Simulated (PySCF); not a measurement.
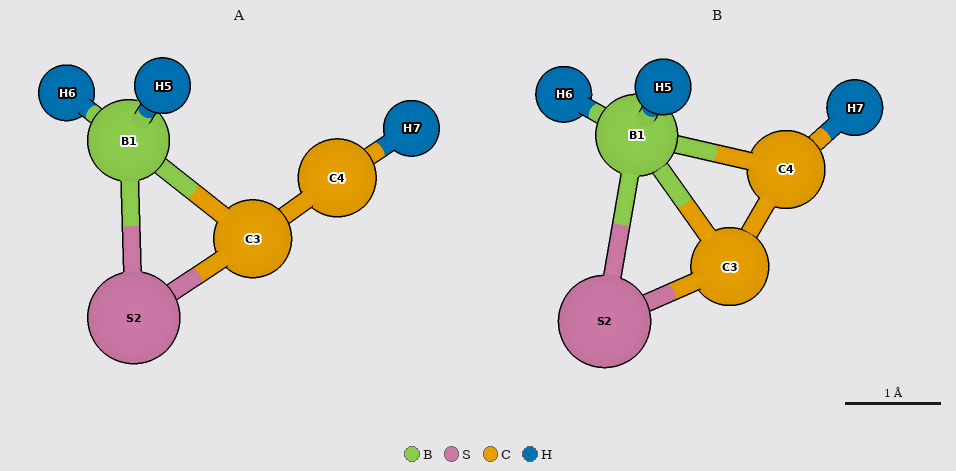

Two geometries of C₂H₃BS, drawn at one scale. One is the start of a relaxation, the other its converged end. The picture is a ball-and-stick view, seen at a tilt.

Method: RKS PBE0-D4/def2-TZVP, density fitting (PySCF). 

Q: Which one is relaxed?

A: Structure B is the relaxed one. H7 moves most after the best rigid fit: 0.47 Å. By element the largest moves are H 0.47 Å, B 0.37 Å, C 0.36 Å, S 0.10 Å. Among the contacts that change: B1–C4 2.546 → 1.835 Å, B1–S2 1.865 → 2.008 Å, S2–C3 1.676 → 1.634 Å, B1–C3 1.806 → 1.766 Å. Among the angles between lasting bonds that change: B1–C3–C4 113.3° → 72.9°, S2–C3–C4 177.9° → 145.2°, C3–C4–H7 178.0° → 162.1°. The energy falls by 6.64 kcal/mol in 14 geometry steps. Cost: 69 s on 2 threads of AMD EPYC 9R45 96-Core (shared host).
